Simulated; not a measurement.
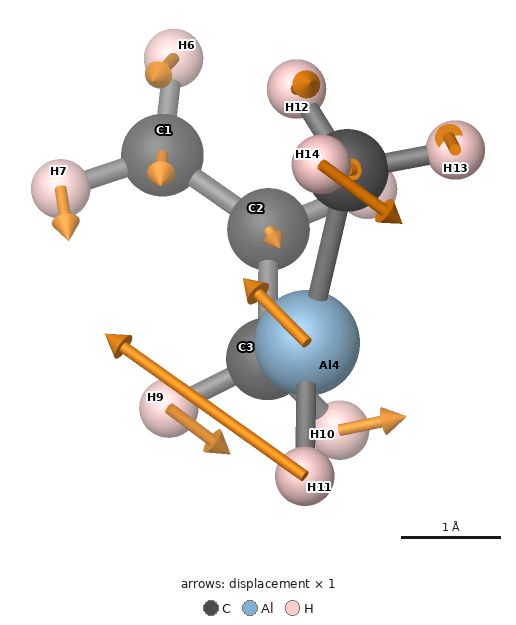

This is a relaxation of C4H9Al. The starting structure is drawn; orange arrows show the displacements, at their true length. The two geometries are superimposed by the best rigid fit.

A ball-and-stick model, seen from a free direction.

The start comes from PBE-D4/def2-SVP.

Theory: RKS PBE0-D4/def2-TZVP.

Input file:
```yaml
crystal:
  periodic: [false, false, false]
  atoms:
    - {symbol: C, position_ang: [-0.609583, 1.462461, -1.676315]}
    - {symbol: C, position_ang: [-0.142593, 0.215127, -1.459890]}
    - {symbol: C, position_ang: [-0.825233, -0.874661, -0.702898]}
    - {symbol: Al, position_ang: [-0.174568, -1.062895, 1.169952]}
    - {symbol: C, position_ang: [1.262097, 0.084109, 1.858755]}
    - {symbol: H, position_ang: [-0.010055, 2.214575, -2.211291]}
    - {symbol: H, position_ang: [-1.610721, 1.772829, -1.330517]}
    - {symbol: H, position_ang: [0.870110, -0.025018, -1.837877]}
    - {symbol: H, position_ang: [-1.923746, -0.699350, -0.626962]}
    - {symbol: H, position_ang: [-0.708494, -1.865720, -1.197950]}
    - {symbol: H, position_ang: [-0.871200, -2.185756, 2.087205]}
    - {symbol: H, position_ang: [1.262184, 1.075459, 1.357275]}
    - {symbol: H, position_ang: [2.252815, -0.378317, 1.642369]}
    - {symbol: H, position_ang: [1.216087, 0.237858, 2.956944]}
basis:
  gaussian: {orbitals: def2-TZVP}
hamiltonian: {xc: pbe0, dispersion: d4}
relax: {f_tol: 0.005, max_steps: 150}
```

Command:
```bash
dft run in.yaml --threads 4 --pin off --events-out ev --progress --plain --max-ram 10444MiB
```

**Describe the change and its energy.**

The largest move after the best rigid fit is that of H11, 2.62 Å. Largest moves by element: H 2.62 Å, Al 1.02 Å, C 0.60 Å. Some distances before and after: C1–Al4 3.830 → 2.398 Å, C2–Al4 2.924 → 2.179 Å, C3–Al4 1.992 → 2.057 Å, C2–C3 1.492 → 1.439 Å. New bonds form, among them: C1–Al4 (3.83 → 2.40 Å). Among the angles between lasting bonds that change: C2–C3–Al4 113.4° → 74.8°, Al4–C3–H10 107.4° → 123.9°, H9–C3–H10 105.9° → 114.4°. Among other motions, groups turn about Al4–C5 by about 105°. Over 51 accepted moves (55 points after the start) the energy falls by 0.295 eV. Largest force component: 0.61 eV/Å at the start, 0.0046 eV/Å at the end. The line search rejected the trial steps at points 19, 40, 43, 44 of the run, counted from 0. The forces were under the threshold at step 51 (counted from 0), but the run went on from there.

Timing: the PBE0-D4/def2-TZVP relaxation behind this (14 atoms in its input) needed 2.2 min of wall time on 4 threads of Intel Xeon Platinum 8488C. The host was shared with other jobs. The program was a development build.
